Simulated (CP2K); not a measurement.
**CH4ClSi (SMILES [CH2][SiH2]Cl) at MNDOD**

What is the vertical electron affinity of CH4ClSi at MNDOD? 

The calculation is run with CP2K 2026.2.

1 further run of the same task is left out (set aside as unsound or not needed).

### 1 The molecule

CH4ClSi: 7 atoms, total charge 0, spin state doublet. As SMILES, `[CH2][SiH2]Cl`. The shape is that of a PBE0-D4/def2-TZVP optimisation. This is one conformer, not always the lowest.

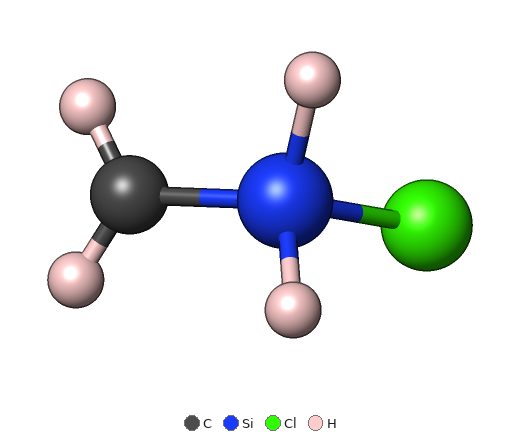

The structure, seen from a chosen angle (carbon dark grey, silicon blue, chlorine green, hydrogen pink).

### 2 Energy and forces at MNDOD

gas.inp

```
&FORCE_EVAL
 METHOD QUICKSTEP
 &DFT
  CHARGE 0
  MULTIPLICITY 2
  UNRESTRICTED_KOHN_SHAM T
  # Quickstep
  &QS
   METHOD MNDOD
   EPS_DEFAULT 1.0E-10
   &SE
    &COULOMB
     CUTOFF [angstrom] 50
     RC_RANGE [angstrom] 0
    &END COULOMB
    &EXCHANGE
     CUTOFF [angstrom] 50
     RC_RANGE [angstrom] 0
    &END EXCHANGE
   &END SE
  &END QS
  &POISSON
   PERIODIC NONE
   POISSON_SOLVER ANALYTIC
  &END POISSON
  &SCF
   SCF_GUESS ATOMIC
   EPS_SCF 1.0E-06
   MAX_SCF 100
   ADDED_MOS 8
   &DIAGONALIZATION
    ALGORITHM STANDARD
   &END DIAGONALIZATION
   &MIXING
    METHOD DIRECT_P_MIXING
    ALPHA 0.4
   &END MIXING
  &END SCF
  &PRINT
   &MOMENTS
    PERIODIC F
    REFERENCE COM
    MAX_MOMENT 1
   &END MOMENTS
   &MO ON
    ENERGIES T
    OCCUPATION_NUMBERS T
    NDIGITS 6
    &EACH
     QS_SCF 0
    &END EACH
    ADD_LAST NUMERIC
   &END MO
   &HIRSHFELD OFF
   &END HIRSHFELD
  &END PRINT
 &END DFT
 # structure
 &SUBSYS
  # vacuum box
  &CELL
   ABC [angstrom] 13.5 12.7 13.2
   PERIODIC NONE
  &END CELL
  &COORD
   UNIT bohr
   C     -1.8067671     0.1664849    -1.1389379
   Si     1.2415501     0.0931635     0.5002105
   Cl     1.1933620    -2.6270973     3.3019185
   H     -2.1941610    -0.9854922    -2.7905586
   H     -3.3941371     1.2697070    -0.4541012
   H      1.7665160     2.5397919     1.7557445
   H      3.3092884    -0.5852482    -1.2604473
  &END COORD
  &TOPOLOGY
   &CENTER_COORDINATES
   &END CENTER_COORDINATES
  &END TOPOLOGY
 &END SUBSYS
 # extra output
 &PRINT
  &FORCES ON
  &END FORCES
 &END PRINT
&END FORCE_EVAL

&GLOBAL
 PROJECT gas
 RUN_TYPE ENERGY_FORCE
 PRINT_LEVEL MEDIUM
&END GLOBAL
```

Run with:

```
$ OMP_NUM_THREADS=1 cp2k.psmp gas.inp > gas.out
```

Log:

```text
CP2K| version string:                                       CP2K version 2026.2
[...]
 GLOBAL| Method name                                                        CP2K
[...]
 GLOBAL| Run type                                                   ENERGY_FORCE
[...]
                             - Atoms:                                          7
[...]
                             - Spherical basis functions:                     26
[...]
 Number of electrons:                                                         10
[...]
     1 P_Mix/Diag. 0.40E+00    0.0     0.33165100       -15.9088616571 -1.59E+01
[...]
    17 DIIS/Diag.  0.22E-06    0.0     0.00000043       -19.7104305121 -1.38E-11
  *** SCF run converged in    17 steps ***
  Core-core repulsion energy [eV]:                            777.76218810539228
  Core Hamiltonian energy [eV]:                              -842.66384562700421
  Two-electron integral energy [eV]:                         -942.89286624054796
  Electronic energy [eV]:                                   -1314.11027874727824
  Total energy [eV]:                                         -536.34809064188596
  Atomic reference energy [eV]:                               535.64132428503558
  Heat of formation [kcal/mol]:                               -16.29842066944621
[...]
 SE_DIPOLE| Moment [Debye]          0.97140122      -0.38675584       0.90410724
 SE_DIPOLE| Derivative [a.u.]       0.00000000       0.00000000       0.00000000
 ENERGY| Total FORCE_EVAL ( QS ) energy [hartree]            -19.710430512069934
 FORCES| Atomic forces [hartree/bohr]
 FORCES|   Atom     x               y               z               |f|
 FORCES|      1  3.77490716E-03 -2.11564561E-03  4.11783066E-03   5.97347552E-03
 FORCES|      2  2.38120278E-02  1.40081826E-02 -2.23038191E-03   2.77167179E-02
 FORCES|      3 -1.38171682E-03 -4.05365931E-04 -3.85680923E-04   1.49070879E-03
 FORCES|      4 -8.82375490E-04 -2.67740302E-03 -5.28890690E-03   5.99329706E-03
 FORCES|      5 -4.34361139E-03  3.87949319E-03  1.42213284E-03   5.99498867E-03
 FORCES|      6 -3.64566446E-03 -2.02694220E-02 -1.23131577E-02   2.39948784E-02
 FORCES|      7 -1.73335668E-02  7.58016078E-03  1.46781639E-02   2.39449342E-02
 FORCES| Sum    -3.60822483E-16  5.23886490E-16 -5.27355937E-16
 FORCES| Total atomic force                                       8.26289418E-16
[...]
```

Wall time 0.3 s (1 thread of Arm Neoverse V1, shared host).

### 3 The singlet anion, same level

gas.inp

```
&GLOBAL
   PROJECT gas
   RUN_TYPE ENERGY_FORCE
   PRINT_LEVEL MEDIUM
&END GLOBAL

&FORCE_EVAL
   METHOD Quickstep
   &DFT
      CHARGE -1
      MULTIPLICITY 1
      &QS
         METHOD MNDOD
         EPS_DEFAULT 1.0E-10
         &SE
            &COULOMB
               CUTOFF [angstrom] 50
               RC_RANGE [angstrom] 0
            &END COULOMB
            &EXCHANGE
               CUTOFF [angstrom] 50
               RC_RANGE [angstrom] 0
            &END EXCHANGE
         &END SE
      &END QS
      &POISSON
         PERIODIC NONE
         POISSON_SOLVER ANALYTIC
      &END POISSON
      &SCF
         SCF_GUESS ATOMIC
         EPS_SCF 1.0E-06
         MAX_SCF 150
         ADDED_MOS 8
         &DIAGONALIZATION
            ALGORITHM STANDARD
         &END DIAGONALIZATION
         &MIXING
            METHOD DIRECT_P_MIXING
            ALPHA 0.4
         &END MIXING
      &END SCF
      &PRINT
         &MOMENTS
            PERIODIC F
            REFERENCE COM
            MAX_MOMENT 1
         &END MOMENTS
         &MO ON
            ENERGIES T
            OCCUPATION_NUMBERS T
            NDIGITS 6
            &EACH
               QS_SCF 0
            &END EACH
            ADD_LAST NUMERIC
         &END MO
         &HIRSHFELD OFF
         &END HIRSHFELD
      &END PRINT
   &END DFT
   &SUBSYS
      &CELL
         ABC [angstrom] 13.5 12.7 13.2
         PERIODIC NONE
      &END CELL
      &COORD
         UNIT bohr
         C     -1.8067671     0.1664849    -1.1389379
         Si     1.2415501     0.0931635     0.5002105
         Cl     1.1933620    -2.6270973     3.3019185
         H     -2.1941610    -0.9854922    -2.7905586
         H     -3.3941371     1.2697070    -0.4541012
         H      1.7665160     2.5397919     1.7557445
         H      3.3092884    -0.5852482    -1.2604473
      &END COORD
      &TOPOLOGY
         &CENTER_COORDINATES
         &END CENTER_COORDINATES
      &END TOPOLOGY
   &END SUBSYS
   &PRINT
      &FORCES ON
      &END FORCES
   &END PRINT
&END FORCE_EVAL
```

Run with:

```
$ OMP_NUM_THREADS=1 cp2k.psmp -i gas.inp > gas.out 2>&1
```

Log:

```text
CP2K| version string:                                       CP2K version 2026.2
[...]
 GLOBAL| Method name                                                        CP2K
[...]
 GLOBAL| Run type                                                   ENERGY_FORCE
[...]
                             - Atoms:                                          7
[...]
                             - Spherical basis functions:                     26
[...]
 Number of electrons:                                                         20
[...]
     1 P_Mix/Diag. 0.40E+00    0.0     0.63654711       -15.7621954971 -1.58E+01
[...]
    17 DIIS/Diag.  0.22E-06    0.0     0.00000058       -19.7399681316 -7.94E-12
  *** SCF run converged in    17 steps ***
  Core-core repulsion energy [eV]:                            777.76218810539228
  Core Hamiltonian energy [eV]:                              -876.48903986883442
  Two-electron integral energy [eV]:                         -876.84999676552013
  Electronic energy [eV]:                                   -1314.91403825159455
  Total energy [eV]:                                         -537.15185014620226
  Atomic reference energy [eV]:                               535.64132428503558
  Heat of formation [kcal/mol]:                               -34.83355663260908
[...]
 SE_DIPOLE| Moment [Debye]         -2.81201302       1.94048000      -3.44873859
 SE_DIPOLE| Derivative [a.u.]       0.00000000       0.00000000       0.00000000
 ENERGY| Total FORCE_EVAL ( QS ) energy [hartree]            -19.739968131639127
 FORCES| Atomic forces [hartree/bohr]
 FORCES|   Atom     x               y               z               |f|
 FORCES|      1  5.53159173E-02  9.40168526E-04  2.73001514E-02   6.16930539E-02
 FORCES|      2 -6.77746188E-02  3.60478835E-02 -7.24949991E-02   1.05585860E-01
 FORCES|      3  9.00774832E-03 -2.29063247E-02  2.86122215E-02   3.77425285E-02
 FORCES|      4  2.09131149E-03 -2.19256397E-03 -1.42910819E-03   3.35011503E-03
 FORCES|      5 -4.75559274E-05  1.97997335E-03  2.66681020E-03   3.32181166E-03
 FORCES|      6  6.29164529E-03 -1.81704926E-02 -2.94939482E-03   1.94538051E-02
 FORCES|      7 -4.88444767E-03  4.30135583E-03  1.82943191E-02   1.94175591E-02
 FORCES| Sum     1.66533454E-16  2.32452946E-16  1.00613962E-16
 FORCES| Total atomic force                                       3.03135172E-16
[...]
```

It took 0.28 s on 1 thread of Arm Neoverse V1, shared host.

### 4 Results

Level: MNDOD.

| quantity | value |
| --- | --- |
| doublet CH4ClSi: total energy | -19.71043 Eh |
| doublet CH4ClSi: dipole moment | 1.38 D |
| doublet CH4ClSi: HOMO energy (highest over α and β) | -10.70 eV |
| doublet CH4ClSi: LUMO energy (lowest over α and β) | -0.29 eV |
| doublet CH4ClSi: heat of formation at this unrelaxed shape | -16.3 kcal/mol |
| doublet CH4ClSi: largest force on an atom | 1.425 eV/Å |
| singlet anion: total energy | -19.73997 Eh |
| singlet anion: HOMO energy | -1.49 eV |
| singlet anion: LUMO energy | 6.48 eV |
| singlet anion: HOMO–LUMO gap | 7.97 eV |
| singlet anion: heat of formation at this unrelaxed shape | -34.8 kcal/mol |
| singlet anion: largest force on an atom | 5.429 eV/Å |
| vertical electron affinity (to the singlet anion) | 0.804 eV |

In words: At fixed nuclei the extra electron is bound by 0.80 eV (18.5 kcal/mol). The largest force (doublet CH4ClSi) is 1.43 eV/Å: the shape isn't a stationary point for this species at this level. A minimal valence basis can't be trusted even for the sign of an electron affinity.
